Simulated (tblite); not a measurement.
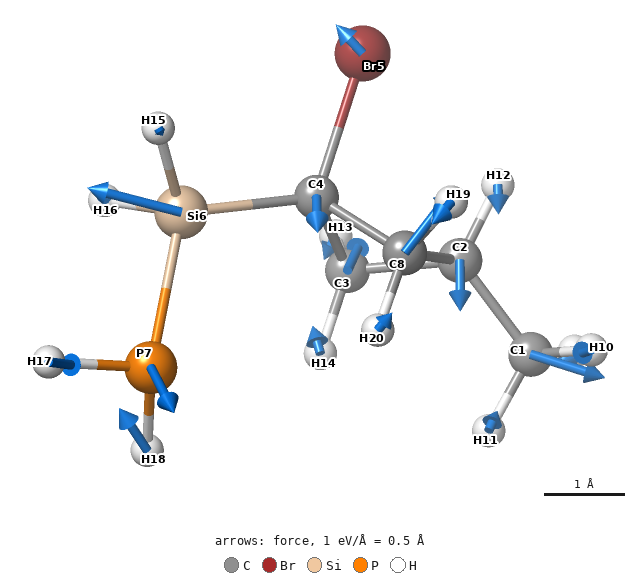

Starting geometry of C5H12BrPSi with the computed forces as blue arrows. The picture is a ball-and-stick view, seen at a tilt.

Level of theory: tblite, GFN2-xTB geometry optimisation, gas phase. 

Q: Is this structure relaxed? If not, where do the atoms go?

A: It isn't relaxed: the largest force vector, on the Si atom, is 2.47 eV/Å. The final displacements have little in common with the starting forces (cosine between the two patterns 0.19). The atom that moves furthest after the best rigid fit is an H atom (1.40 Å). By element the largest moves are H 1.40 Å, P 0.93 Å, Br 0.89 Å, C 0.82 Å, Si 0.25 Å. Some distances before and after: Br–C 2.882 → 3.655 Å, C–Si 1.834 → 1.910 Å, H–P 1.454 → 1.380 Å, Br–C 1.935 → 1.980 Å. Among the angles between lasting bonds that change: H–P–H 109.2° → 92.3°, Si–P–H 108.1° → 93.7°, Si–P–H 110.1° → 95.8°. Among other motions, torsion angles change about C–C by about 35°, C–C by about 35°, C–C by about 35°. The energy falls by 138.0 kJ/mol in 153 geometry steps.

The GFN2-xTB geometry optimisation behind this (20 atoms in its input) took 7 s on one thread of Intel Xeon at 2.5 GHz, with a peak memory of 0.18 GiB. The host was shared, so the time is rough.
